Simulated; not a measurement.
## Molecular dynamics, with input and output: SnH5SClO2 (part 1 of 3)

The run: molecular dynamics of SnH5SClO2. Method and program: RHF/def2-SVP.

It belongs to a series of runs on one base structure; here: dynamics from the highest image of the converged band. Figures and captions count atoms from 1; the log counts them from 0 in places.

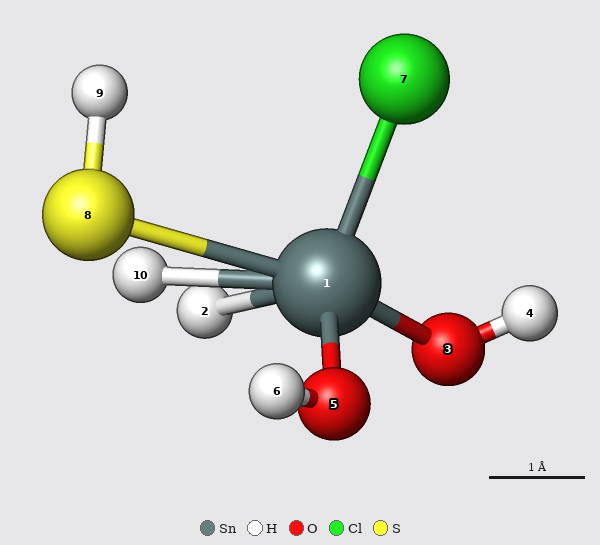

The structure as given in the input (ball-and-stick view, seen at a tilt; atoms are numbered from 1 in the order of the input). Sticks mark near contacts. Bond lengths as drawn: Cl–Sn 2.34 Å, H–O 0.95 Å, H–S 1.34 Å, H–Sn 1.94 to 2.14 Å, O–Sn 1.93 to 1.95 Å and S–Sn 2.73 Å.

## Input
```yaml
crystal:
  periodic: [false, false, false]
  atoms:
    - { symbol: Sn, position_ang: [-0.310208, -0.142951, -0.149726] }
    - { symbol: H, position_ang: [-0.157399, -0.346023, 1.769643] }
    - { symbol: O, position_ang: [1.635957, -0.1725, -0.139832] }
    - { symbol: H, position_ang: [2.06789, -0.602827, -0.863372] }
    - { symbol: O, position_ang: [-0.705834, 1.617401, -0.843106] }
    - { symbol: H, position_ang: [-1.620535, 1.85874, -0.878235] }
    - { symbol: Cl, position_ang: [-0.781137, -2.040528, -1.436159] }
    - { symbol: S, position_ang: [-2.720375, -0.251652, 1.122737] }
    - { symbol: H, position_ang: [-2.932782, -1.559565, 0.94338] }
    - { symbol: H, position_ang: [-1.146376, -0.363297, 1.804469] }
basis:
  gaussian: { orbitals: def2-SVP }
hamiltonian:
  xc: hf
md:
  timestep: 0.5
  n_steps: 200
  ensemble: nve
  temperature: 100.0
  initial_velocities: maxwell_boltzmann
  seed: 7736
```

Machine: 2 threads of Intel Xeon (Granite Rapids), 32 GiB of memory available, shared host.

Run as:
```bash
dft run input.yaml --threads 2 --pin off --max-ram 3072MiB --backend cpu --events-out ev --progress --plain --runs-dir out
```

## Log
```
Engine: dft, x86_64-unknown-linux-gnu
Functional definition: HF
  exchange = exact_x
  correlation = 0
1268 factors; integrals over basis functions are off by at most 3.5e-4 eV
mean field evaluation 1: about -33263.1878 eV, gradient 4.9e1 eV
mean field evaluation 2: about -33263.1962 eV, gradient 4.9e1 eV
mean field evaluation 4: about -33268.2683 eV, gradient 3.0e0 eV
mean field evaluation 8: about -33268.3086 eV, gradient 9.9e-4 eV
mean field -33268.30858506 eV, -1222.5877904314 hartree, gradient 1.0e-5 eV, S^2 0.000000; 0 other end points of the search recorded, 0 dependent functions left out
the calculation of the forces begins
reference -33268.30858506 eV, -1222.5877904314 hartree; 38, 38 occupied and 77, 77 virtual orbitals, 1268 factors
md step     0: t =     0.00 fs  T =   100.0 K  F+E_penalty+E_count = -33268.30858506 eV  E_kin = 0.103408 eV  conserved = -33268.20517706 eV  (32 SCF iters)
these checks for a lower state are left out or cut short: starts, cluster_reference, orbital_swaps, neighbouring_geometries, increment
1268 factors; integrals over basis functions are off by at most 3.5e-4 eV
mean field evaluation 16: about -33268.3070 eV, gradient 1.7e-4 eV
mean field -33268.30697425 eV, -1222.5877312355 hartree, gradient 8.3e-6 eV, S^2 0.000000; 0 other end points of the search recorded, 0 dependent functions left out
the calculation of the forces begins
reference -33268.30697425 eV, -1222.5877312355 hartree; 38, 38 occupied and 77, 77 virtual orbitals, 1268 factors
md step     1: t =     0.50 fs  T =    98.5 K  F+E_penalty+E_count = -33268.30697425 eV  E_kin = 0.101838 eV  conserved = -33268.20513624 eV  (30 SCF iters)
[... from here on the SCF iterations and repeated set-up lines of each step are left out, up to the last step ...]
md step     2: t =     1.00 fs  T =    95.0 K  F+E_penalty+E_count = -33268.30322460 eV  E_kin = 0.098213 eV  conserved = -33268.20501133 eV  (30 SCF iters)
md step     3: t =     1.50 fs  T =    91.4 K  F+E_penalty+E_count = -33268.29932115 eV  E_kin = 0.094466 eV  conserved = -33268.20485534 eV  (30 SCF iters)
md step     4: t =     2.00 fs  T =    89.9 K  F+E_penalty+E_count = -33268.29774199 eV  E_kin = 0.093014 eV  conserved = -33268.20472837 eV  (30 SCF iters)
md step     5: t =     2.50 fs  T =    92.7 K  F+E_penalty+E_count = -33268.30052116 eV  E_kin = 0.095847 eV  conserved = -33268.20467393 eV  (30 SCF iters)
md step     6: t =     3.00 fs  T =   100.5 K  F+E_penalty+E_count = -33268.30857738 eV  E_kin = 0.103875 eV  conserved = -33268.20470236 eV  (30 SCF iters)
md step     7: t =     3.50 fs  T =   112.9 K  F+E_penalty+E_count = -33268.32156917 eV  E_kin = 0.116782 eV  conserved = -33268.20478699 eV  (30 SCF iters)
md step     8: t =     4.00 fs  T =   129.1 K  F+E_penalty+E_count = -33268.33832732 eV  E_kin = 0.133450 eV  conserved = -33268.20487732 eV  (30 SCF iters)
md step     9: t =     4.50 fs  T =   147.7 K  F+E_penalty+E_count = -33268.35764716 eV  E_kin = 0.152720 eV  conserved = -33268.20492762 eV  (30 SCF iters)
md step    10: t =     5.00 fs  T =   168.3 K  F+E_penalty+E_count = -33268.37900280 eV  E_kin = 0.174078 eV  conserved = -33268.20492454 eV  (30 SCF iters)
md step    11: t =     5.50 fs  T =   191.3 K  F+E_penalty+E_count = -33268.40276376 eV  E_kin = 0.197871 eV  conserved = -33268.20489281 eV  (30 SCF iters)
md step    12: t =     6.00 fs  T =   217.6 K  F+E_penalty+E_count = -33268.42983435 eV  E_kin = 0.224966 eV  conserved = -33268.20486847 eV  (30 SCF iters)
md step    13: t =     6.50 fs  T =   247.8 K  F+E_penalty+E_count = -33268.46111649 eV  E_kin = 0.256258 eV  conserved = -33268.20485849 eV  (30 SCF iters)
md step    14: t =     7.00 fs  T =   282.9 K  F+E_penalty+E_count = -33268.49736622 eV  E_kin = 0.292534 eV  conserved = -33268.20483194 eV  (30 SCF iters)
md step    15: t =     7.50 fs  T =   323.8 K  F+E_penalty+E_count = -33268.53955868 eV  E_kin = 0.334796 eV  conserved = -33268.20476304 eV  (30 SCF iters)
md step    16: t =     8.00 fs  T =   371.8 K  F+E_penalty+E_count = -33268.58916227 eV  E_kin = 0.384479 eV  conserved = -33268.20468313 eV  (30 SCF iters)
md step    17: t =     8.50 fs  T =   428.3 K  F+E_penalty+E_count = -33268.64761306 eV  E_kin = 0.442940 eV  conserved = -33268.20467341 eV  (30 SCF iters)
md step    18: t =     9.00 fs  T =   493.5 K  F+E_penalty+E_count = -33268.71512669 eV  E_kin = 0.510335 eV  conserved = -33268.20479174 eV  (30 SCF iters)
md step    19: t =     9.50 fs  T =   565.6 K  F+E_penalty+E_count = -33268.78990213 eV  E_kin = 0.584892 eV  conserved = -33268.20500990 eV  (30 SCF iters)
md step    20: t =    10.00 fs  T =   641.5 K  F+E_penalty+E_count = -33268.86857124 eV  E_kin = 0.663335 eV  conserved = -33268.20523639 eV  (30 SCF iters)
md step    21: t =    10.50 fs  T =   717.7 K  F+E_penalty+E_count = -33268.94756572 eV  E_kin = 0.742172 eV  conserved = -33268.20539366 eV  (33 SCF iters)
md step    22: t =    11.00 fs  T =   791.9 K  F+E_penalty+E_count = -33269.02433725 eV  E_kin = 0.818879 eV  conserved = -33268.20545868 eV  (30 SCF iters)
md step    23: t =    11.50 fs  T =   862.9 K  F+E_penalty+E_count = -33269.09778001 eV  E_kin = 0.892327 eV  conserved = -33268.20545253 eV  (30 SCF iters)
md step    24: t =    12.00 fs  T =   930.8 K  F+E_penalty+E_count = -33269.16794667 eV  E_kin = 0.962533 eV  conserved = -33268.20541340 eV  (30 SCF iters)
md step    25: t =    12.50 fs  T =   996.1 K  F+E_penalty+E_count = -33269.23544842 eV  E_kin = 1.030067 eV  conserved = -33268.20538152 eV  (30 SCF iters)
md step    26: t =    13.00 fs  T =  1059.3 K  F+E_penalty+E_count = -33269.30080359 eV  E_kin = 1.095413 eV  conserved = -33268.20539093 eV  (30 SCF iters)
md step    27: t =    13.50 fs  T =  1120.3 K  F+E_penalty+E_count = -33269.36390312 eV  E_kin = 1.158451 eV  conserved = -33268.20545209 eV  (30 SCF iters)
md step    28: t =    14.00 fs  T =  1178.2 K  F+E_penalty+E_count = -33269.42388546 eV  E_kin = 1.218361 eV  conserved = -33268.20552481 eV  (30 SCF iters)
md step    29: t =    14.50 fs  T =  1232.2 K  F+E_penalty+E_count = -33269.47976553 eV  E_kin = 1.274235 eV  conserved = -33268.20553026 eV  (30 SCF iters)
md step    30: t =    15.00 fs  T =  1282.4 K  F+E_penalty+E_count = -33269.53158038 eV  E_kin = 1.326153 eV  conserved = -33268.20542777 eV  (30 SCF iters)
md step    31: t =    15.50 fs  T =  1330.2 K  F+E_penalty+E_count = -33269.58087370 eV  E_kin = 1.375574 eV  conserved = -33268.20530017 eV  (30 SCF iters)
md step    32: t =    16.00 fs  T =  1377.2 K  F+E_penalty+E_count = -33269.62940225 eV  E_kin = 1.424101 eV  conserved = -33268.20530107 eV  (30 SCF iters)
md step    33: t =    16.50 fs  T =  1423.0 K  F+E_penalty+E_count = -33269.67693161 eV  E_kin = 1.471458 eV  conserved = -33268.20547334 eV  (30 SCF iters)
md step    34: t =    17.00 fs  T =  1465.1 K  F+E_penalty+E_count = -33269.72067874 eV  E_kin = 1.515005 eV  conserved = -33268.20567374 eV  (30 SCF iters)
md step    35: t =    17.50 fs  T =  1500.6 K  F+E_penalty+E_count = -33269.75741717 eV  E_kin = 1.551695 eV  conserved = -33268.20572203 eV  (30 SCF iters)
md step    36: t =    18.00 fs  T =  1528.5 K  F+E_penalty+E_count = -33269.78617145 eV  E_kin = 1.580601 eV  conserved = -33268.20557022 eV  (30 SCF iters)
md step    37: t =    18.50 fs  T =  1550.8 K  F+E_penalty+E_count = -33269.80901720 eV  E_kin = 1.603702 eV  conserved = -33268.20531513 eV  (30 SCF iters)
md step    38: t =    19.00 fs  T =  1571.1 K  F+E_penalty+E_count = -33269.82970151 eV  E_kin = 1.624607 eV  conserved = -33268.20509449 eV  (30 SCF iters)
md step    39: t =    19.50 fs  T =  1592.3 K  F+E_penalty+E_count = -33269.85152486 eV  E_kin = 1.646523 eV  conserved = -33268.20500138 eV  (30 SCF iters)
md step    40: t =    20.00 fs  T =  1615.7 K  F+E_penalty+E_count = -33269.87585576 eV  E_kin = 1.670803 eV  conserved = -33268.20505229 eV  (30 SCF iters)
md step    41: t =    20.50 fs  T =  1640.7 K  F+E_penalty+E_count = -33269.90183468 eV  E_kin = 1.696638 eV  conserved = -33268.20519621 eV  (29 SCF iters)
md step    42: t =    21.00 fs  T =  1665.1 K  F+E_penalty+E_count = -33269.92716831 eV  E_kin = 1.721829 eV  conserved = -33268.20533940 eV  (30 SCF iters)
md step    43: t =    21.50 fs  T =  1686.7 K  F+E_penalty+E_count = -33269.94961502 eV  E_kin = 1.744234 eV  conserved = -33268.20538109 eV  (30 SCF iters)
md step    44: t =    22.00 fs  T =  1705.1 K  F+E_penalty+E_count = -33269.96852888 eV  E_kin = 1.763252 eV  conserved = -33268.20527706 eV  (32 SCF iters)
md step    45: t =    22.50 fs  T =  1721.7 K  F+E_penalty+E_count = -33269.98547542 eV  E_kin = 1.780374 eV  conserved = -33268.20510112 eV  (30 SCF iters)
md step    46: t =    23.00 fs  T =  1738.8 K  F+E_penalty+E_count = -33270.00303460 eV  E_kin = 1.798011 eV  conserved = -33268.20502408 eV  (29 SCF iters)
md step    47: t =    23.50 fs  T =  1757.2 K  F+E_penalty+E_count = -33270.02227128 eV  E_kin = 1.817121 eV  conserved = -33268.20515049 eV  (30 SCF iters)
md step    48: t =    24.00 fs  T =  1775.4 K  F+E_penalty+E_count = -33270.04125624 eV  E_kin = 1.835876 eV  conserved = -33268.20538072 eV  (30 SCF iters)
md step    49: t =    24.50 fs  T =  1790.1 K  F+E_penalty+E_count = -33270.05655167 eV  E_kin = 1.851055 eV  conserved = -33268.20549670 eV  (30 SCF iters)
md step    50: t =    25.00 fs  T =  1799.7 K  F+E_penalty+E_count = -33270.06641462 eV  E_kin = 1.861036 eV  conserved = -33268.20537821 eV  (32 SCF iters)
md step    51: t =    25.50 fs  T =  1806.0 K  F+E_penalty+E_count = -33270.07263528 eV  E_kin = 1.867526 eV  conserved = -33268.20510888 eV  (31 SCF iters)
md step    52: t =    26.00 fs  T =  1812.9 K  F+E_penalty+E_count = -33270.07950050 eV  E_kin = 1.874663 eV  conserved = -33268.20483709 eV  (31 SCF iters)
md step    53: t =    26.50 fs  T =  1824.3 K  F+E_penalty+E_count = -33270.09121714 eV  E_kin = 1.886488 eV  conserved = -33268.20472905 eV  (32 SCF iters)
md step    54: t =    27.00 fs  T =  1841.8 K  F+E_penalty+E_count = -33270.10945567 eV  E_kin = 1.904612 eV  conserved = -33268.20484402 eV  (32 SCF iters)
md step    55: t =    27.50 fs  T =  1863.8 K  F+E_penalty+E_count = -33270.13242586 eV  E_kin = 1.927302 eV  conserved = -33268.20512386 eV  (32 SCF iters)
md step    56: t =    28.00 fs  T =  1886.0 K  F+E_penalty+E_count = -33270.15572474 eV  E_kin = 1.950291 eV  conserved = -33268.20543388 eV  (32 SCF iters)
md step    57: t =    28.50 fs  T =  1904.0 K  F+E_penalty+E_count = -33270.17452701 eV  E_kin = 1.968929 eV  conserved = -33268.20559809 eV  (29 SCF iters)
md step    58: t =    29.00 fs  T =  1915.5 K  F+E_penalty+E_count = -33270.18629097 eV  E_kin = 1.980792 eV  conserved = -33268.20549852 eV  (30 SCF iters)
md step    59: t =    29.50 fs  T =  1921.9 K  F+E_penalty+E_count = -33270.19252415 eV  E_kin = 1.987352 eV  conserved = -33268.20517262 eV  (31 SCF iters)
md step    60: t =    30.00 fs  T =  1927.6 K  F+E_penalty+E_count = -33270.19812052 eV  E_kin = 1.993279 eV  conserved = -33268.20484126 eV  (31 SCF iters)
md step    61: t =    30.50 fs  T =  1937.2 K  F+E_penalty+E_count = -33270.20801845 eV  E_kin = 2.003261 eV  conserved = -33268.20475774 eV  (32 SCF iters)
md step    62: t =    31.00 fs  T =  1952.0 K  F+E_penalty+E_count = -33270.22348087 eV  E_kin = 2.018508 eV  conserved = -33268.20497256 eV  (31 SCF iters)
md step    63: t =    31.50 fs  T =  1969.0 K  F+E_penalty+E_count = -33270.24137066 eV  E_kin = 2.036089 eV  conserved = -33268.20528151 eV  (31 SCF iters)
md step    64: t =    32.00 fs  T =  1984.1 K  F+E_penalty+E_count = -33270.25712186 eV  E_kin = 2.051687 eV  conserved = -33268.20543489 eV  (32 SCF iters)
md step    65: t =    32.50 fs  T =  1995.1 K  F+E_penalty+E_count = -33270.26845180 eV  E_kin = 2.063102 eV  conserved = -33268.20534986 eV  (39 SCF iters)
md step    66: t =    33.00 fs  T =  2003.3 K  F+E_penalty+E_count = -33270.27667969 eV  E_kin = 2.071567 eV  conserved = -33268.20511313 eV  (30 SCF iters)
md step    67: t =    33.50 fs  T =  2011.9 K  F+E_penalty+E_count = -33270.28533312 eV  E_kin = 2.080415 eV  conserved = -33268.20491816 eV  (30 SCF iters)
md step    68: t =    34.00 fs  T =  2023.6 K  F+E_penalty+E_count = -33270.29748142 eV  E_kin = 2.092601 eV  conserved = -33268.20488001 eV  (29 SCF iters)
md step    69: t =    34.50 fs  T =  2039.2 K  F+E_penalty+E_count = -33270.31376032 eV  E_kin = 2.108724 eV  conserved = -33268.20503592 eV  (29 SCF iters)
md step    70: t =    35.00 fs  T =  2056.4 K  F+E_penalty+E_count = -33270.33178170 eV  E_kin = 2.126469 eV  conserved = -33268.20531223 eV  (29 SCF iters)
md step    71: t =    35.50 fs  T =  2071.1 K  F+E_penalty+E_count = -33270.34723461 eV  E_kin = 2.141674 eV  conserved = -33268.20556106 eV  (29 SCF iters)
md step    72: t =    36.00 fs  T =  2079.8 K  F+E_penalty+E_count = -33270.35625494 eV  E_kin = 2.150646 eV  conserved = -33268.20560932 eV  (29 SCF iters)
md step    73: t =    36.50 fs  T =  2081.8 K  F+E_penalty+E_count = -33270.35808214 eV  E_kin = 2.152707 eV  conserved = -33268.20537501 eV  (29 SCF iters)
md step    74: t =    37.00 fs  T =  2080.4 K  F+E_penalty+E_count = -33270.35623598 eV  E_kin = 2.151262 eV  conserved = -33268.20497401 eV  (29 SCF iters)
md step    75: t =    37.50 fs  T =  2081.1 K  F+E_penalty+E_count = -33270.35668565 eV  E_kin = 2.151994 eV  conserved = -33268.20469117 eV  (29 SCF iters)
md step    76: t =    38.00 fs  T =  2087.7 K  F+E_penalty+E_count = -33270.36361676 eV  E_kin = 2.158863 eV  conserved = -33268.20475415 eV  (29 SCF iters)
md step    77: t =    38.50 fs  T =  2099.5 K  F+E_penalty+E_count = -33270.37613271 eV  E_kin = 2.171023 eV  conserved = -33268.20511014 eV  (29 SCF iters)
md step    78: t =    39.00 fs  T =  2111.5 K  F+E_penalty+E_count = -33270.38897060 eV  E_kin = 2.183477 eV  conserved = -33268.20549313 eV  (29 SCF iters)
md step    79: t =    39.50 fs  T =  2118.6 K  F+E_penalty+E_count = -33270.39642254 eV  E_kin = 2.190759 eV  conserved = -33268.20566348 eV  (28 SCF iters)
md step    80: t =    40.00 fs  T =  2118.2 K  F+E_penalty+E_count = -33270.39595447 eV  E_kin = 2.190386 eV  conserved = -33268.20556868 eV  (29 SCF iters)
md step    81: t =    40.50 fs  T =  2111.8 K  F+E_penalty+E_count = -33270.38909707 eV  E_kin = 2.183782 eV  conserved = -33268.20531540 eV  (29 SCF iters)
md step    82: t =    41.00 fs  T =  2103.1 K  F+E_penalty+E_count = -33270.37985293 eV  E_kin = 2.174787 eV  conserved = -33268.20506612 eV  (29 SCF iters)
md step    83: t =    41.50 fs  T =  2095.8 K  F+E_penalty+E_count = -33270.37216825 eV  E_kin = 2.167219 eV  conserved = -33268.20494966 eV  (29 SCF iters)
md step    84: t =    42.00 fs  T =  2091.6 K  F+E_penalty+E_count = -33270.36788803 eV  E_kin = 2.162875 eV  conserved = -33268.20501284 eV  (29 SCF iters)
md step    85: t =    42.50 fs  T =  2089.6 K  F+E_penalty+E_count = -33270.36601517 eV  E_kin = 2.160814 eV  conserved = -33268.20520072 eV  (30 SCF iters)
md step    86: t =    43.00 fs  T =  2087.1 K  F+E_penalty+E_count = -33270.36357637 eV  E_kin = 2.158196 eV  conserved = -33268.20538032 eV  (30 SCF iters)
md step    87: t =    43.50 fs  T =  2081.4 K  F+E_penalty+E_count = -33270.35775550 eV  E_kin = 2.152355 eV  conserved = -33268.20540001 eV  (29 SCF iters)
md step    88: t =    44.00 fs  T =  2072.3 K  F+E_penalty+E_count = -33270.34816900 eV  E_kin = 2.142952 eV  conserved = -33268.20521666 eV  (29 SCF iters)
md step    89: t =    44.50 fs  T =  2062.2 K  F+E_penalty+E_count = -33270.33745413 eV  E_kin = 2.132485 eV  conserved = -33268.20496939 eV  (29 SCF iters)
md step    90: t =    45.00 fs  T =  2054.3 K  F+E_penalty+E_count = -33270.32917703 eV  E_kin = 2.124293 eV  conserved = -33268.20488402 eV  (29 SCF iters)
md step    91: t =    45.50 fs  T =  2049.6 K  F+E_penalty+E_count = -33270.32455078 eV  E_kin = 2.119499 eV  conserved = -33268.20505177 eV  (30 SCF iters)
md step    92: t =    46.00 fs  T =  2046.0 K  F+E_penalty+E_count = -33270.32111078 eV  E_kin = 2.115772 eV  conserved = -33268.20533893 eV  (39 SCF iters)
md step    93: t =    46.50 fs  T =  2039.6 K  F+E_penalty+E_count = -33270.31463600 eV  E_kin = 2.109105 eV  conserved = -33268.20553078 eV  (29 SCF iters)
md step    94: t =    47.00 fs  T =  2027.7 K  F+E_penalty+E_count = -33270.30233116 eV  E_kin = 2.096821 eV  conserved = -33268.20551015 eV  (29 SCF iters)
md step    95: t =    47.50 fs  T =  2010.8 K  F+E_penalty+E_count = -33270.28464274 eV  E_kin = 2.079340 eV  conserved = -33268.20530310 eV  (29 SCF iters)
md step    96: t =    48.00 fs  T =  1992.0 K  F+E_penalty+E_count = -33270.26489818 eV  E_kin = 2.059872 eV  conserved = -33268.20502575 eV  (29 SCF iters)
md step    97: t =    48.50 fs  T =  1975.4 K  F+E_penalty+E_count = -33270.24750917 eV  E_kin = 2.042697 eV  conserved = -33268.20481242 eV  (29 SCF iters)
md step    98: t =    49.00 fs  T =  1964.1 K  F+E_penalty+E_count = -33270.23584652 eV  E_kin = 2.031086 eV  conserved = -33268.20476065 eV  (29 SCF iters)
md step    99: t =    49.50 fs  T =  1959.1 K  F+E_penalty+E_count = -33270.23070976 eV  E_kin = 2.025821 eV  conserved = -33268.20488832 eV  (29 SCF iters)
md step   100: t =    50.00 fs  T =  1958.2 K  F+E_penalty+E_count = -33270.23007861 eV  E_kin = 2.024965 eV  conserved = -33268.20511396 eV  (28 SCF iters)
md step   101: t =    50.50 fs  T =  1958.4 K  F+E_penalty+E_count = -33270.23041348 eV  E_kin = 2.025127 eV  conserved = -33268.20528637 eV  (28 SCF iters)
md step   102: t =    51.00 fs  T =  1957.0 K  F+E_penalty+E_count = -33270.22897086 eV  E_kin = 2.023687 eV  conserved = -33268.20528343 eV  (28 SCF iters)
md step   103: t =    51.50 fs  T =  1953.9 K  F+E_penalty+E_count = -33270.22561902 eV  E_kin = 2.020494 eV  conserved = -33268.20512500 eV  (28 SCF iters)
md step   104: t =    52.00 fs  T =  1951.1 K  F+E_penalty+E_count = -33270.22252003 eV  E_kin = 2.017544 eV  conserved = -33268.20497634 eV  (29 SCF iters)
```

Run time: the run behind this (10 atoms in its input) needed 4.7 min of wall time on 2 threads of Intel Xeon 6975P-C (Granite Rapids). The machine was shared, so the time is rough. The program was a development build.
